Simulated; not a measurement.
# Simulated STM of Al(110)-(1x3) missing row, part 3 of 3

Wanted: filled- and empty-state images of Al(110)-(1x3) missing row.

Plane-wave DFT, PBE, built-in PAW (the session's first sound run).

So far, work function, upper face (eV): step 2 (relaxing the slab, PBE) 3.96; step 3 (band densities for the images, PBE) 3.97; step 4 (another functional: hamiltonian.xc = "rpbe") 3.90.

**5. Another functional: hamiltonian.xc = "r2scan"**

This step: plane-wave DFT, r2SCAN, built-in PAW; Tersoff-Hamann images, but for the change named below.

The geometry is kept and the functional is r2SCAN; other changes against the main runs: but for the change named below files and cutoff 420 → 500.

Input file input.yaml:

```yaml
crystal:
  lattice:
    - [12.15, 0.0, 0.0]
    - [0.0, 2.8637824638, 0.0]
    - [0.0, 0.0, 22.7275649276]
  atoms:
    - { symbol: Al, position: [1.7e-09, 0.0, 0.3739951916] }
    - { symbol: Al, position: [0.3333333317, 0.0, 0.3739951916] }
    - { symbol: Al, position: [0.6666666667, 0.0, 0.3739951916] }
    - { symbol: Al, position: [0.1666666667, 0.5, 0.4369975958] }
    - { symbol: Al, position: [0.5000000017, 0.5, 0.4369975958] }
    - { symbol: Al, position: [0.8333333317, 0.5, 0.4369975958] }
    - { symbol: Al, position: [0.0005587704, 0.0, 0.4976548439] }
    - { symbol: Al, position: [0.3327745629, 0.0, 0.4976548439] }
    - { symbol: Al, position: [0.6666666667, 0.0, 0.5029292741] }
    - { symbol: Al, position: [0.1666666667, 0.5, 0.5617715986] }
    - { symbol: Al, position: [0.5028526401, 0.5, 0.5605648916] }
    - { symbol: Al, position: [0.8304806933, 0.5, 0.5605648916] }
    - { symbol: Al, position: [-0.00198052, 0.0, 0.6196785535] }
    - { symbol: Al, position: [0.3353138534, 0.0, 0.6196785535] }
kpoints:
  mp_grid: { grid: [6, 20, 1] }
hamiltonian:
  xc: r2scan
scf:
  occupations: { method: fermi_dirac, width: 0.05 }
  convergence: { dr2_threshold: 1.0e-09 }
  n_extra_bands: 28
efield:
  axis: 3
  dipole_correction: true
  ramp_position: 0.97
  ramp_width: 0.06
output:
  band_densities: [{ e_range: [-1.0, 0] }, { e_range: [0, 1.0] }]
  write_potential: true
  write_density: true
  volumetric_format: npy
```

On the command line:

```bash
> dft run input.yaml --threads 2 --pin off --max-ram 3072MiB --backend cpu --events-out ev --progress --plain --runs-dir out
```

Numbers of over 12 decimals in the logs are rounded to 6 here.

The log of the run:

```text
[...]
Crystal: 14 atoms, lattice volume = 790.805 Å³
Basis set: ecut = 500 eV, 20121 PW (Γ), exchange–correlation on 360×96×720 points (64 copies of the dense FFT grid, shifted against one another)
Bands: 49, of which v1, the nominal top of the filled ones, is band 21 counted from 1 (20 counted from 0)
Symmetry: 4 space group operations
[...]
k-points: 44 of 120
[...]
SCF iter   1: F=—  HF=-7560.920648 eV  |F-HF|=—  |Δ(HF+E_count)|=         —  Δρ=2.17e-3  dr2=6.75e-2  dr2_τ=4.66e-2  ethr=1.77e-3  p=-0.001 e·Å  D=-2.66e-4 V/Å  ΔV_dip=0.01 eV  dr2_dipole=6.29e-3  V_vac-E_F(+/−)=3.95/3.95 eV  ⟨swp⟩=8.3  Hψ=12425  notcnv=0  defer=513
[...]
SCF iter  10: F=-7561.017473 eV  HF=-7561.017473 eV  |F-HF|=2.00e-11  |Δ(HF+E_count)|=  2.36e-10  Δρ=1.64e-8  dr2=3.21e-12  dr2_τ=1.50e-14  ethr=1.00e-12  p=0.012 e·Å  D=2.64e-3 V/Å  ΔV_dip=-0.06 eV  dr2_dipole=7.06e-15  V_vac-E_F(+/−)=4.02/4.08 eV  ⟨swp⟩=7.4  Hψ=7090  notcnv=0
SCF 1 converged in 10 iterations: F = -7561.017473 eV  dr2 = 3.21e-12
[...]
WARN: The input density's exchange-correlation potential varies sharply where the density is thin. Do not read a vacuum level from v_tot or v_xc, or from such a field of the output density. On a cell that repeats whose density bears no net charge and no dipole along the vacuum's axis use v_es (v_loc + v_h of the components); under efield.dipole_correction with no amplitude use v_es + v_field, which holds any external [...]
SCF converged after 10 iterations
an eigenvalue changed by more than its tolerance at an iteration that met the thresholds in force, so the SCF went on 1 time: the last check found none over its tolerance
Free energy (F): -7561.017473 eV
[...]
Internal energy: -7560.976467 eV  (E = F + TS)
E sigma→0 (E₀):  -7560.996970 eV
Entropy (-TS):   -0.041007 eV (-2.929 meV/atom)
Fermi energy:    -0.460574 eV
Dipole field:    D = 0.002639 V/Å  (p = 0.011532 e·Å, saw-weighted, corrected)
Work function:   Φ+ = 4.0152 eV   Φ− = 4.0752 eV
[...]
--- Band table (eV; the first three rows and the last of 44) ---
  k-point 0: bands = [... 17 lower, -2.4472, -1.4609, -1.2329, -0.7827, -0.1506, 0.0667, 0.5437, 0.8071, ... 24 higher]
  k-point 1: bands = [... 17 lower, -2.4024, -1.4193, -1.1874, -0.7385, -0.1074, 0.1088, 0.5874, 0.8511, ... 24 higher]
  k-point 2: bands = [... 17 lower, -2.2682, -1.2986, -1.0510, -0.6062, 0.0202, 0.2325, 0.7171, 0.9814, ... 24 higher]
  k-point 43: bands = [... 17 lower, -1.6982, -1.5224, -0.8998, -0.5708, -0.5307, -0.5161, -0.4668, 0.1516, ... 24 higher]
--- Band densities, each state counted as filled ---
  window                                       electrons  max residual (eV)  cut levels
  e_range: [-1, 0]                              5.866667             1.4e-6           0
  e_range: [0, 1]                               6.800000             3.1e-4           0
```

It took 4.2 min on 2 threads of Arm Neoverse V2, shared host; peak memory 2.6 GiB; 8.3 min of CPU time.

This step gave:

```
energy at zero smearing        : -7560.9970 eV
work function, upper face      : 4.015 eV
work function, lower face      : 4.075 eV
dipole along the normal        : 0.01153 e·Å
decay constant at -1 V         : 1.152 Å⁻¹
decay constant at +1 V         : 1.046 Å⁻¹
step between the vacuum levels : -0.05997 eV
```

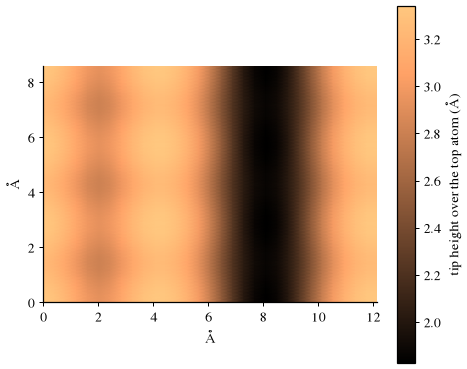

Tip height over the top atom over a1 and a2. Constant current at the density 4.544e-04 e/Å^3, sample bias +1 V. The cell is repeated, with its origin at the lower left corner.

The work function comes to 4.02 eV, +0.05 eV from the first level.

**6. A changed input**

This step: plane-wave DFT, PBE, built-in PAW; Tersoff-Hamann images.

A run with a changed input: it repeats the earlier run that gave the images with kpoints.mp_grid.grid from [6, 20, 1] to [2, 5, 1]; its output block differs too.

Changes to input.yaml since step 5:

```diff
@@ -21,5 +21,5 @@
 kpoints:
-  mp_grid: { grid: [6, 20, 1] }
+  mp_grid: { grid: [2, 5, 1] }
 hamiltonian:
-  xc: r2scan
+  xc: pbe
 scf:
```

The log of the run:

```text
[...]
Crystal: 14 atoms, lattice volume = 790.805 Å³
Basis set: ecut = 420 eV, 15467 PW (Γ)
Bands: 49, of which v1, the nominal top of the filled ones, is band 21 counted from 1 (20 counted from 0)
Symmetry: 4 space group operations
[...]
k-points: 6 of 10
[...]
SCF iter   1: F=—  HF=-7520.895013 eV  |F-HF|=—  |Δ(HF+E_count)|=         —  Δρ=1.94e-3  dr2=1.50e-1  ethr=1.77e-3  p=-0.001 e·Å  D=-2.66e-4 V/Å  ΔV_dip=0.01 eV  dr2_dipole=1.35e-2  V_vac-E_F(+/−)=3.84/3.83 eV  ⟨swp⟩=8.5  Hψ=1660  notcnv=0  defer=52
[...]
SCF iter   9: F=-7520.876135 eV  HF=-7520.876135 eV  |F-HF|=2.42e-10  |Δ(HF+E_count)|=   1.84e-8  Δρ=1.75e-7  dr2=8.24e-10  ethr=2.38e-12  p=0.014 e·Å  D=3.22e-3 V/Å  ΔV_dip=-0.07 eV  dr2_dipole=1.02e-10  V_vac-E_F(+/−)=3.93/4.00 eV  ⟨swp⟩=32.5  Hψ=2382  notcnv=0
SCF 1 converged in 9 iterations: F = -7520.876135 eV  dr2 = 8.24e-10
[...]
SCF converged after 9 iterations
Free energy (F): -7520.876135 eV
[...]
Internal energy: -7520.831925 eV  (E = F + TS)
E sigma→0 (E₀):  -7520.854030 eV
Entropy (-TS):   -0.044210 eV (-3.158 meV/atom)
Fermi energy:    -0.365801 eV
Dipole field:    D = 0.003222 V/Å  (p = 0.014081 e·Å, saw-weighted, corrected)
Work function:   Φ+ = 3.9307 eV   Φ− = 4.0039 eV
[...]
--- Band table (eV; the first three rows and the last of 6) ---
  k-point 0: bands = [... 17 lower, -2.3191, -1.5562, -1.1370, -0.7754, -0.2347, 0.0021, 0.4442, 0.6806, ... 24 higher]
  k-point 1: bands = [... 17 lower, -1.6539, -1.0097, -0.4921, -0.1220, 0.1948, 0.4479, 0.5259, 1.0078, ... 24 higher]
  k-point 2: bands = [... 17 lower, -1.4532, -1.2959, -0.9497, -0.8104, -0.6643, -0.2804, -0.2233, -0.1651, ... 24 higher]
  k-point 5: bands = [... 17 lower, -2.0606, -1.4490, -1.0137, -0.8370, -0.8237, -0.2877, -0.2373, -0.1861, ... 24 higher]
--- Band densities, each state counted as filled ---
  window                                       electrons  max residual (eV)  cut levels
  e_range: [-1, 0]                              5.000000             5.4e-6           0
  e_range: [0, 1]                               9.000000             1.7e-4           0
```

Run time: 13 s. Hardware: 2 threads; peak memory 0.87 GiB; 25 s of CPU time.

| quantity | this run | earlier run | difference |
| --- | --- | --- | --- |
| work function, upper face (eV) | 3.931 | 3.967 | -0.036 |
| work function, lower face (eV) | 4.004 | 4.021 | -0.017 |
| dipole along the normal (e·Å) | 0.01408 | 0.01026 | 0.0038 |
| decay constant at -1 V (Å⁻¹) | 1.118 | 1.112 | 0.0059 |
| decay constant at +1 V (Å⁻¹) | 1.006 | 1.002 | 0.0038 |
| corrugation at +1 V, setpoint from 3 Å (Å) | 1.480 | 1.562 | -0.082 |

What moves beyond 0.01 in its unit (for the dipole 0.5 % and 5e-5 e·Å, for corrugations under 0.1 Å a tenth of their size): dipole along the normal (+0.00382 e·Å), corrugation at +1 V, setpoint from 3 Å (-0.082 Å), work function, upper face (-0.0365 eV) and work function, lower face (-0.0166 eV).

The change shows in the results, which are not taken further.

**7. A changed input: scf.mixing.preconditioner = "ldos"**

Another changed input: it repeats the earlier run that gave the images with scf.mixing.preconditioner to ldos; its output block differs too.

Changes to input.yaml since step 6:

```diff
@@ -21,3 +21,3 @@
 kpoints:
-  mp_grid: { grid: [2, 5, 1] }
+  mp_grid: { grid: [6, 20, 1] }
 hamiltonian:
@@ -28,2 +28,3 @@
   n_extra_bands: 28
+  mixing: { preconditioner: ldos }
 efield:
```

The log of the run:

```text
[...]
Crystal: 14 atoms, lattice volume = 790.805 Å³
Basis set: ecut = 420 eV, 15467 PW (Γ)
Bands: 49, of which v1, the nominal top of the filled ones, is band 21 counted from 1 (20 counted from 0)
Symmetry: 4 space group operations
[...]
k-points: 44 of 120
[...]
SCF iter   1: F=—  HF=-7520.866993 eV  |F-HF|=—  |Δ(HF+E_count)|=         —  Δρ=1.20e-3  dr2=4.81e-2  ethr=1.77e-3  p=-0.001 e·Å  D=-2.66e-4 V/Å  ΔV_dip=0.01 eV  dr2_dipole=7.07e-3  V_vac-E_F(+/−)=3.99/3.99 eV  ⟨swp⟩=8.3  Hψ=12226  notcnv=0  defer=480
[...]
SCF iter   8: F=-7520.865755 eV  HF=-7520.865755 eV  |F-HF|=4.16e-10  |Δ(HF+E_count)|=   7.75e-9  Δρ=8.41e-8  dr2=1.20e-10  ethr=2.38e-12  p=0.010 e·Å  D=2.35e-3 V/Å  ΔV_dip=-0.05 eV  dr2_dipole=1.11e-12  V_vac-E_F(+/−)=3.97/4.02 eV  ⟨swp⟩=28.4  Hψ=16422  notcnv=0
SCF 1 converged in 8 iterations: F = -7520.865755 eV  dr2 = 1.20e-10
[...]
SCF converged after 8 iterations
Free energy (F): -7520.865755 eV
[...]
Internal energy: -7520.820548 eV  (E = F + TS)
E sigma→0 (E₀):  -7520.843152 eV
Entropy (-TS):   -0.045207 eV (-3.229 meV/atom)
Fermi energy:    -0.436666 eV
Dipole field:    D = 0.002348 V/Å  (p = 0.010260 e·Å, saw-weighted, corrected)
Work function:   Φ+ = 3.9672 eV   Φ− = 4.0205 eV
[...]
--- Band table (eV; the first three rows and the last of 44) ---
  k-point 0: bands = [... 17 lower, -2.2539, -1.4773, -1.0906, -0.6906, -0.1654, 0.0706, 0.5012, 0.7507, ... 24 higher]
  k-point 1: bands = [... 17 lower, -2.2121, -1.4359, -1.0486, -0.6493, -0.1241, 0.1103, 0.5424, 0.7925, ... 24 higher]
  k-point 2: bands = [... 17 lower, -2.0867, -1.3138, -0.9230, -0.5256, -0.0019, 0.2272, 0.6651, 0.9168, ... 24 higher]
  k-point 43: bands = [... 17 lower, -1.6070, -1.5757, -0.9397, -0.5470, -0.5222, -0.4979, -0.4491, 0.0999, ... 24 higher]
--- Band densities, each state counted as filled ---
  window                                       electrons  max residual (eV)  cut levels
  e_range: [-1, 0]                              6.266667             8.9e-6           0
  e_range: [0, 1]                               7.250000             4.9e-4           0
```

Elapsed: 96 s, on 2 threads; peak memory 2.1 GiB.

Numbers from this step:

* energy at zero smearing: -7520.8432 eV
* work function, upper face: 3.967 eV
* work function, lower face: 4.021 eV
* dipole along the normal: 0.01026 e·Å
* decay constant at -1 V: 1.112 Å⁻¹
* decay constant at +1 V: 1.002 Å⁻¹
* step between the vacuum levels: -0.05336 eV

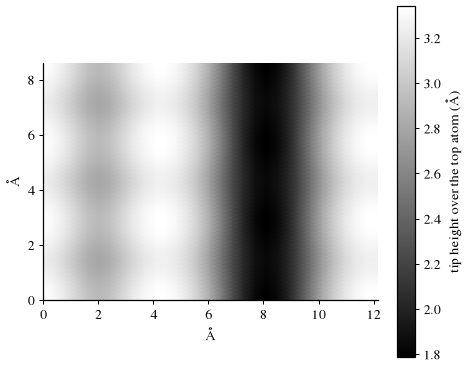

Tip height over the top atom over a1 and a2. Constant current at the density 5.434e-04 e/Å^3, sample bias +1 V. The cell is repeated, with its origin at the lower left corner.

| quantity | this run | earlier run | difference |
| --- | --- | --- | --- |
| work function, upper face (eV) | 3.967 | 3.967 | -4.3e-10 |
| work function, lower face (eV) | 4.021 | 4.021 | 9.3e-11 |
| dipole along the normal (e·Å) | 0.01026 | 0.01026 | 1.0e-10 |
| decay constant at -1 V (Å⁻¹) | 1.112 | 1.112 | 3.7e-9 |
| decay constant at +1 V (Å⁻¹) | 1.002 | 1.002 | 4.5e-5 |
| corrugation at +1 V, setpoint from 3 Å (Å) | 1.562 | 1.562 | 4.2e-6 |

Nothing in the table moves by 0.01 in its unit (for the dipole 0.5 % and 5e-5 e·Å).

**8. Outcome**

| Property | Result |
| --- | --- |
| work function | 3.97 eV |
| filled states, sample bias -0.3 V, setpoint the mean density at 5 Å | corrugation 1.9 Å, highest 0.7 Å off the nearest upper atom (Al) |
| filled states, sample bias -1 V, setpoint the mean density at 5 Å | corrugation 2.0 Å, highest 0.7 Å off the nearest upper atom (Al) |
| filled states, sample bias -2 V, setpoint the mean density at 5 Å | corrugation 1.7 Å, highest over Al |
| empty states, sample bias +0.3 V, setpoint the mean density at 3 Å | corrugation 1.8 Å, highest over Al |
| empty states, sample bias +0.3 V, setpoint the mean density at 5 Å | corrugation 1.2 Å, highest 1.4 Å off the nearest upper atom (Al) |
| empty states, sample bias +1 V, setpoint the mean density at 3 Å | corrugation 1.6 Å, highest over Al |
| empty states, sample bias +1 V, setpoint the mean density at 5 Å | corrugation 0.85 Å, highest over Al |
| empty states, sample bias +2 V, setpoint the mean density at 3 Å | corrugation 1.6 Å, highest over Al |
| empty states, sample bias +2 V, setpoint the mean density at 5 Å | corrugation 0.88 Å, highest over Al |

The bright spots lie over a point to the side of Al or, by bias and height, over Al in the filled states and over Al or, by bias and height, over a site between the upper atoms in the empty states, with corrugations from 0.85 to 2.0 Å. Between 3 and 5 Å the density falls as exp(−2κz) with κ from 0.97 to 1.15 Å⁻¹, so the current drops by a factor of 6.9 to 10 per ångström. The Tersoff-Hamann model takes an s-wave tip and leaves out forces between tip and sample. The in-plane cell was held at the value typed in, not relaxed.

[Logs are printed without paths, hosts, clocks, repeated set-up lines and the standing remarks that a program may print on its own settings, such as how far it seeks lower states.]

[Hosts, paths, dates, database ids (printed as entryN), source tags and the programs' standing remarks are cut or masked in the printed files.]
